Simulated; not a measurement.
# 1T-HfO2 on NbC(111): work function and capacitance, part 3 of 7

Aim: how a film of 1T-HfO2 changes the work function of NbC(111), and how thick it looks to a field.

Plane-wave DFT, PBEsol, built-in PAW (the session's first sound run).

So far, work function, upper face (eV): step 2 (the bare metal) 4.42; step 3 (10 atoms, units 1) 4.04.

## 6. Response with the atoms held, 10 atoms, units 1

This step: plane-wave DFT, PBEsol, built-in PAW; a film on a metal in a field, atoms held.

The two fields give this film's response with the atoms held: the electronic part.

This step gave:

| Property | Result |
| --- | --- |
| equivalent conductor thickness p/(ε₀AE) | 14.76 Å |
| distance between the outer atoms | 12.67 Å |
| vacuum-equivalent thickness | 0.07364 Å |
| film thickness | 5.210 Å |

Local field over the applied field, running mean. From the potentials at -0.1 and 0.1 V/Å; running mean over 2.53 and then 5.419 Å. The local field over applied field by z:

| z (Å) | local field over applied field |
| --- | --- |
| 5.0 | 0.828 |
| 7.5 | 0.379 |
| 10.0 | 0.0304 |
| 12.5 | 9.9e-4 |
| 15.0 | 0.00537 |
| 17.5 | 0.0970 |
| 20.0 | 0.249 |
| 22.5 | 0.584 |
| 25.0 | 0.926 |

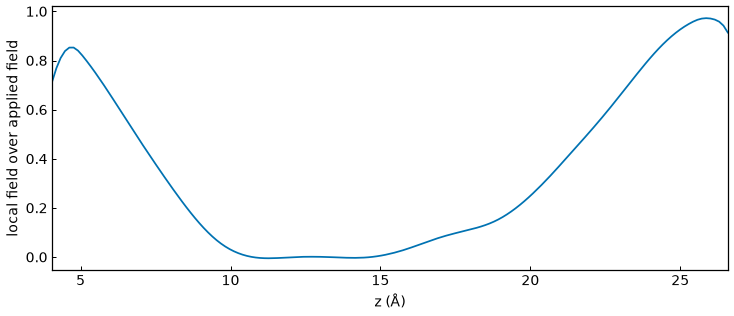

Local field over applied field, plotted against z.

The induced electron density oscillates, so the rows of the table below give means over windows of 2.5 Å about each position, cut where the curve ends. Its maxima inside the range that stand out by 2 % of the span (Å: e/Å³ per V/Å): 7.5: 0.00370, 14.0: 5.5e-5, 16.8: 7.1e-4, 19.1: 0.00123, 19.9: 0.00118, 21.8: -0.00134. Its minima: 8.5: -0.00134, 14.6: -1.2e-4, 17.8: -0.00235, 19.7: 2.5e-4, 21.5: -0.00178, 22.4: -0.00354.

Electrons, planar mean, per unit field. Induced electron density against z; means over each step:

| z (Å) | induced electron density (e/Å³ per V/Å) |
| --- | --- |
| 5.0 | 3.9e-4 |
| 7.5 | 0.00198 |
| 10.0 | -1.3e-4 |
| 12.5 | 2.9e-6 |
| 15.0 | 3.8e-5 |
| 17.5 | -7.9e-4 |
| 20.0 | 4.5e-4 |
| 22.5 | -0.00186 |
| 25.0 | -5.5e-5 |

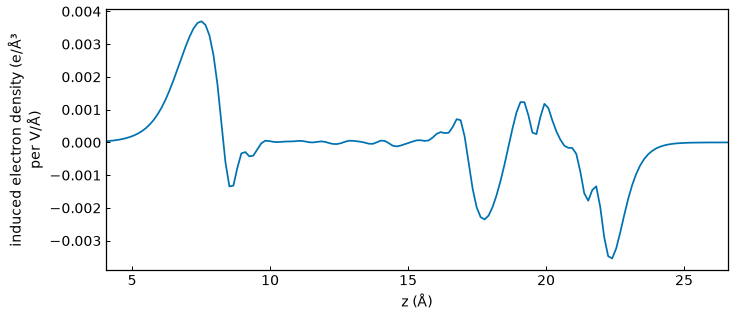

Induced electron density, plotted against z.

By hand: between -0.1 and 0.1 V/Å the dipole changes by 0.1484 e·Å, a slope of 0.7418 e·Å²/V. A perfect conductor of thickness t has p = ε₀AEt, so t = 180.95 × 0.7418 / 9.091 = 14.76 Å (e/ε₀ = 180.95 V·Å, A in Å²).

From the metal's top layer to the film's top atom it is 5.2 Å, gap included. Seen from far outside, the potential is that of a bare conductor whose surface lies 0.07 Å under the top atom: the vacuum-equivalent thickness, 0.07 Å.

## 7. Field on, atoms free, 10 atoms, units 1, field 0.1 V/Å

This step: plane-wave DFT, PBEsol, built-in PAW.

Now the atoms may follow the field. A weak field makes forces of meV/Å to tens of meV/Å, so the force tolerance is set well below the usual one.

input.yaml

```yaml
crystal:
  lattice:
    - [3.24, 0.0, 0.0]
    - [-1.62, 2.8059223083, 0.0]
    - [0.0, 0.0, 31.2090170808]
  atoms:
    - { symbol: Nb, position: [0.6666666667, 0.3333333333, 0.2883781946] }
    - { symbol: C, position: [0.0, 0.0, 0.328913628] }
    - { symbol: Nb, position: [0.3333333333, 0.6666666667, 0.3694490614] }
    - { symbol: C, position: [0.6666666667, 0.3333333333, 0.4103583314] }
    - { symbol: Nb, position: [0.0, 0.0, 0.4514580671] }
    - { symbol: C, position: [0.3333333333, 0.6666666667, 0.4934512551] }
    - { symbol: Nb, position: [0.6666666667, 0.3333333333, 0.5273496785] }
    - { symbol: O, position: [0.0, 1.0, 0.6332459303] }
    - { symbol: Hf, position: [0.3333333333, 0.6666666667, 0.6637376462] }
    - { symbol: O, position: [0.6666666667, 0.3333333333, 0.6943042573] }
kpoints:
  mp_grid: { grid: [12, 12, 1] }
hamiltonian:
  xc: pbesol
scf:
  occupations: { method: fermi_dirac, width: 0.1 }
  convergence: { dr2_threshold: 1.0e-10 }
efield:
  axis: 3
  dipole_correction: true
  ramp_position: 0.97
  ramp_width: 0.06
  amplitude: 0.1
relax:
  f_tol: 0.001
  max_steps: 60
  constraints: [{ sites: [0, 1, 2] }]
output:
  write_potential: true
  write_density: true
  volumetric_format: npy
```

The run is started by

```sh
$ dft run input.yaml --threads 8 --pin off --max-ram 12288MiB --backend cpu --events-out ev --progress --plain --runs-dir out
```

Numbers of over 12 decimals in the logs are rounded to 6 here.

Log:

```text
[...]
Crystal: 10 atoms, lattice volume = 283.727 Å³
Basis set: ecut = 420 eV, 5697 PW (Γ), exchange–correlation on 48×48×432 points (8 copies of the dense FFT grid, shifted against one another)
Bands: 62, of which v1, the nominal top of the filled ones, is band 51 counted from 1 (50 counted from 0)
Symmetry: 6 space group operations
[...]
k-points: 19 of 144 (time reversal used)
[...]
SCF iter   1: F=—  HF=-35464.516913 eV  |F-HF|=—  |Δ(HF+E_count)|=         —  Δρ=1.20e-1  dr2=9.70e1  ethr=3.10e-3  p=0.077 e·Å  D=4.92e-2 V/Å  ΔV_dip=-1.53 eV  dr2_dipole=1.89e0  V_vac-E_F(+/−)=6.73/5.40 eV  ⟨swp⟩=8.2  Hψ=5846  notcnv=0
[...]
SCF iter  19: F=-35447.609598 eV  HF=-35447.609598 eV  |F-HF|=1.24e-10  |Δ(HF+E_count)|=  1.38e-10  Δρ=5.59e-8  dr2=3.92e-11  ethr=1.00e-12  p=0.100 e·Å  D=6.37e-2 V/Å  ΔV_dip=-1.99 eV  dr2_dipole=2.89e-12  V_vac-E_F(+/−)=4.84/3.96 eV  ⟨swp⟩=7.6  Hψ=6459  notcnv=0
SCF 1 converged in 19 iterations: F = -35447.609598 eV  dr2 = 3.92e-11
[...]
relax step   1: F+E_penalty+E_count = -35447.60959829 eV  Δ(F+E_penalty+E_count) = +0.000e0 eV  max|allowed force component| = 8.029e-2 eV/Å  Δτ_max = 0.0000 Å  (19 SCF iters, accepted)
[...]
SCF iter  11: F=-35447.609742 eV  HF=-35447.609742 eV  |F-HF|=1.82e-10  |Δ(HF+E_count)|=  1.46e-10  Δρ=3.13e-8  dr2=1.89e-12  ethr=1.00e-12  p=0.103 e·Å  D=6.56e-2 V/Å  ΔV_dip=-2.05 eV  dr2_dipole=1.02e-13  V_vac-E_F(+/−)=4.78/3.96 eV  ⟨swp⟩=7.6  Hψ=6726  notcnv=0
SCF 2 converged in 11 iterations: F = -35447.609742 eV  dr2 = 1.89e-12
relax step   2: F+E_penalty+E_count = -35447.60974242 eV  Δ(F+E_penalty+E_count) = -1.441e-4 eV  max|allowed force component| = 1.106e-2 eV/Å  Δτ_max = 0.0101 Å  (11 SCF iters, accepted)
SCF iter   1: F=—  HF=-35447.609904 eV  |F-HF|=—  |Δ(HF+E_count)|=         —  Δρ=4.30e-4  dr2=4.39e-4  ethr=7.93e-6  p=0.103 e·Å  D=6.56e-2 V/Å  ΔV_dip=-2.05 eV  dr2_dipole=1.15e-5  V_vac-E_F(+/−)=4.78/3.96 eV  ⟨swp⟩=2.2  Hψ=2265  notcnv=0
[...]
SCF iter  11: F=-35447.609759 eV  HF=-35447.609759 eV  |F-HF|=7.28e-12  |Δ(HF+E_count)|=  1.16e-10  Δρ=2.99e-8  dr2=3.58e-12  ethr=1.00e-12  p=0.103 e·Å  D=6.56e-2 V/Å  ΔV_dip=-2.05 eV  dr2_dipole=1.77e-13  V_vac-E_F(+/−)=4.78/3.96 eV  ⟨swp⟩=7.5  Hψ=6594  notcnv=0
SCF 3 converged in 11 iterations: F = -35447.609759 eV  dr2 = 3.58e-12
relax step   3: F+E_penalty+E_count = -35447.60975919 eV  Δ(F+E_penalty+E_count) = -1.677e-5 eV  max|allowed force component| = 5.686e-3 eV/Å  Δτ_max = 0.0075 Å  (11 SCF iters, accepted)
[...]
relax step   4: F+E_penalty+E_count = -35447.60979447 eV  Δ(F+E_penalty+E_count) = -3.528e-5 eV  max|allowed force component| = 7.171e-3 eV/Å  Δτ_max = 0.0330 Å  (12 SCF iters, accepted)
[...]
relax step   5: F+E_penalty+E_count = -35447.60979732 eV  Δ(F+E_penalty+E_count) = -2.842e-6 eV  max|allowed force component| = 2.218e-3 eV/Å  Δτ_max = 0.0077 Å  (10 SCF iters, accepted)
SCF iter   1: F=—  HF=-35447.609782 eV  |F-HF|=—  |Δ(HF+E_count)|=         —  Δρ=6.06e-5  dr2=1.29e-5  ethr=9.07e-8  p=0.104 e·Å  D=6.62e-2 V/Å  ΔV_dip=-2.07 eV  dr2_dipole=2.00e-8  V_vac-E_F(+/−)=4.76/3.96 eV  ⟨swp⟩=2.5  Hψ=2113  notcnv=0
[...]
SCF iter   8: F=-35447.609798 eV  HF=-35447.609798 eV  |F-HF|=3.64e-11  |Δ(HF+E_count)|=  5.09e-11  Δρ=1.00e-7  dr2=7.96e-11  ethr=1.00e-12  p=0.104 e·Å  D=6.62e-2 V/Å  ΔV_dip=-2.07 eV  dr2_dipole=3.84e-12  V_vac-E_F(+/−)=4.76/3.96 eV  ⟨swp⟩=8.4  Hψ=7523  notcnv=0
SCF 6 converged in 8 iterations: F = -35447.609798 eV  dr2 = 7.96e-11
relax step   6: F+E_penalty+E_count = -35447.60979756 eV  Δ(F+E_penalty+E_count) = -2.489e-7 eV  max|allowed force component| = 7.812e-4 eV/Å  Δτ_max = 0.0010 Å  (8 SCF iters, accepted)
[...]
SCF converged after 8 iterations
Free energy (F): -35447.609798 eV
[...]
Internal energy: -35447.480397 eV  (E = F + TS)
E sigma→0 (E₀):  -35447.545097 eV
Entropy (-TS):   -0.129401 eV (-12.940 meV/atom)
Fermi energy:    5.200755 eV
Dipole field:    D = 0.066219 V/Å  (p = 0.103830 e·Å, saw-weighted, corrected)
Work function:   not extracted (applied field tilts the vacuum); planar V_es + V_field profile in the machine report
[...]
--- Forces (eV/Å), atoms counted from 1 ---
  atom   1  Nb     0.00000000    -0.00000000     2.16181560
  atom   2  C     -0.00000000     0.00000000    -1.41219884
  atom   3  Nb    -0.00000000     0.00000000    -0.74977951
  atom   4  C      0.00000000    -0.00000000    -0.00003578
  atom   5  Nb     0.00000000    -0.00000000     0.00078120
  atom   6  C      0.00000000    -0.00000000    -0.00057329
  atom   7  Nb     0.00000000     0.00000000    -0.00001978
  atom   8  O      0.00000000     0.00000000     0.00007971
  atom   9  Hf     0.00000000    -0.00000000    -0.00007496
  atom  10  O      0.00000000    -0.00000000     0.00001127
  max |Σ_I F_I| component: 5.61e-6 eV/Å
--- Band table (eV; the first three rows and the last of 19) ---
  k-point 0: bands = [... 47 lower, 4.2198, 4.2198, 4.4416, 4.7956, 4.9154, 5.2856, 5.2856, 5.9518, ... 7 higher]
  k-point 1: bands = [... 47 lower, 3.9915, 4.4047, 4.4269, 4.8728, 4.8945, 5.3128, 5.3346, 5.7426, ... 7 higher]
  k-point 2: bands = [... 47 lower, 3.4230, 4.3761, 4.5651, 4.8758, 4.9871, 5.4497, 5.5549, 5.8586, ... 7 higher]
  k-point 18: bands = [... 47 lower, 4.3230, 4.5477, 4.7616, 4.8457, 5.8876, 6.3437, 6.6322, 6.7007, ... 7 higher]
--- Relaxed structure (6 steps of the walk, 6 accepted, 0 SCFs on fresh bases) ---
  F+E_penalty+E_count = -35447.60979756 eV   max|allowed force component| = 7.812e-4 eV/Å
  atoms:
    - { symbol: Nb, position: [0.666667, 0.333333, 0.2883781946] }
[...]
- { symbol: Nb, position: [0.333333, 0.666667, 0.3694490614] }
    - { symbol: C, position: [0.666667, 0.333333, 0.410364] }
    - { symbol: Nb, position: [-1.3878800519746804e-17, -2.220446049258391e-17, 0.451457] }
    - { symbol: C, position: [0.333333, 0.666667, 0.493465] }
    - { symbol: Nb, position: [0.666667, 0.333333, 0.527344] }
    - { symbol: O, position: [0.0, 1.0, 0.631387] }
    - { symbol: Hf, position: [0.333333, 0.666667, 0.661965] }
    - { symbol: O, position: [0.666667, 0.333333, 0.692423] }
```

Elapsed: 59 s, on 8 threads of Arm Neoverse N1, shared host; peak memory 1.2 GiB.

Relaxation path:

| step | energy less that of the first step (eV) | largest force component (eV/Å) |
| --- | --- | --- |
| 1 | 0.0000 | 0.0803 |
| 2 | -0.0001 | 0.0111 |
| 3 | -0.0002 | 0.0057 |
| 4 | -0.0002 | 0.0072 |
| 5 | -0.0002 | 0.0022 |
| 6 | -0.0002 | 0.0008 |

The run keeps the 6 symmetry operations that it works with, so distortions that break them were not tested.

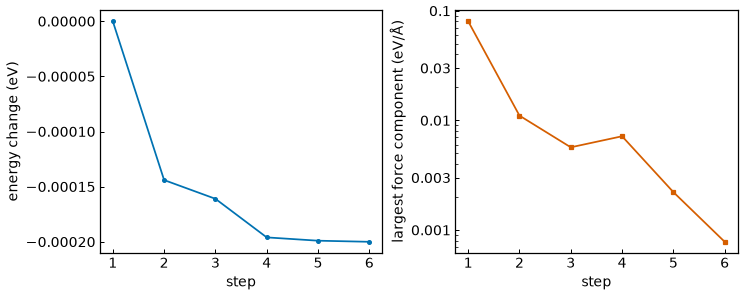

Energy and largest force along the relaxation.

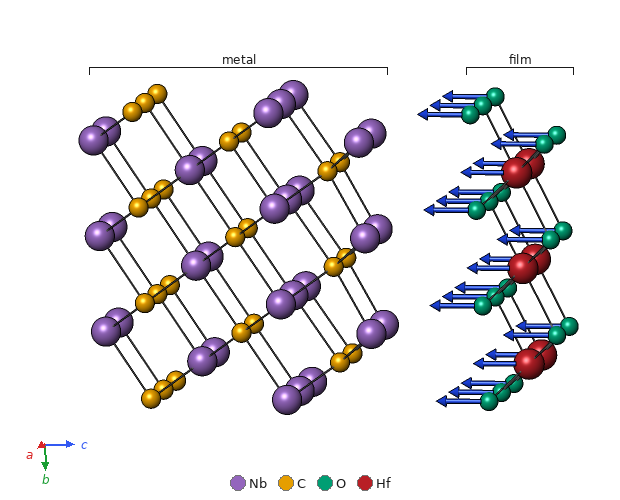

Displacements in the relaxation, exaggerated; the longest in the cell stands for 0.06 Å. Bonds to atoms that aren't drawn are left out. 2×3×1 cells are drawn. Some periodic images of atoms are drawn too.

The atoms that moved most (Å):

| atom | dx | dy | dz | length |
| --- | --- | --- | --- | --- |
| O10 | 0.000 | 0.000 | -0.059 | 0.059 |
| O8 | 0.000 | 0.000 | -0.058 | 0.058 |
| Hf9 | 0.000 | 0.000 | -0.055 | 0.055 |

The relaxed structure:

```cif
data_structure
_symmetry_space_group_name_H-M 'P 1'
_symmetry_Int_Tables_number 1
_cell_length_a 3.2400
_cell_length_b 3.2400
_cell_length_c 31.2090
_cell_angle_alpha 90.000
_cell_angle_beta 90.000
_cell_angle_gamma 120.000
_cell_volume 283.73
loop_
_atom_site_label
_atom_site_type_symbol
_atom_site_fract_x
_atom_site_fract_y
_atom_site_fract_z
_atom_site_occupancy
Nb1 Nb 0.66667 0.33333 0.28838 1
C2 C 0.00000 0.00000 0.32891 1
Nb3 Nb 0.33333 0.66667 0.36945 1
C4 C 0.66667 0.33333 0.41036 1
Nb5 Nb 0.00000 0.00000 0.45146 1
C6 C 0.33333 0.66667 0.49346 1
Nb7 Nb 0.66667 0.33333 0.52734 1
O8 O 0.00000 0.00000 0.63139 1
Hf9 Hf 0.33333 0.66667 0.66197 1
O10 O 0.66667 0.33333 0.69242 1
```

Numbers from this step:

```yaml
energy_at_zero_smearing: -35447.5451 eV
dipole_along_the_normal: 0.1038 e·Å
```

The relaxation took 6 steps and lowered the energy by 2.0e-4 eV; the largest force on the free atoms ends at 7.8e-4 eV/Å.

The dipole is 0.104 e·Å.

[end of part 3 of 7]

[Logs are printed without paths, hosts, clocks, repeated set-up lines and the standing remarks that a program may print on its own settings, such as how far it seeks lower states.]

[Hosts, paths, dates, database ids (printed as entryN), source tags and the programs' standing remarks are cut or masked in the printed files.]

[Maps of the electrostatic potential energy from the program leave out the sawtooth potential of an applied field or a dipole correction, so their vacuum need not be flat; planar profiles and work functions include it.]
